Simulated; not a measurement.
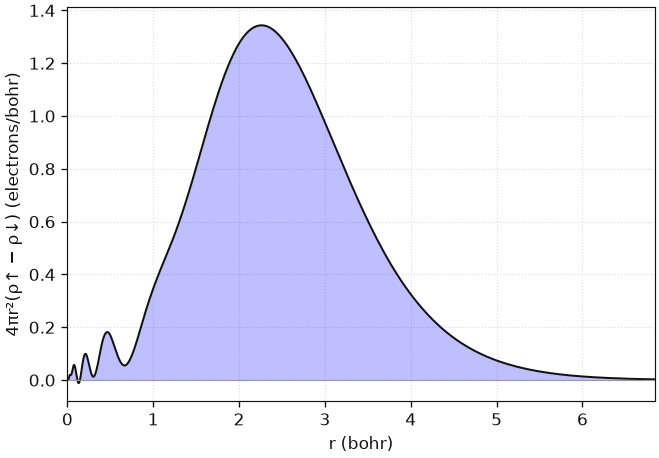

The Sg³⁺ ion in the configuration [Rn] 5f14 6d1 7s1 7p1 (high spin). Method: scalar-relativistic Kohn-Sham, PBEsol, spin-polarised, spherical densities, finite nucleus; computed with the in-house radial solver.

The plot shows the radial spin density.

Question: What does the plot show?

Answer: The curve integrates to 3 unpaired electrons, held by 6d (+1), 7s (+1) and 7p (+1). Its largest value, 1.34 electrons/bohr, lies near r = 2.3 bohr. Regions of the opposite sign are negligible.

Timing: the run behind this took 0.52 s on one thread (processor not recorded).
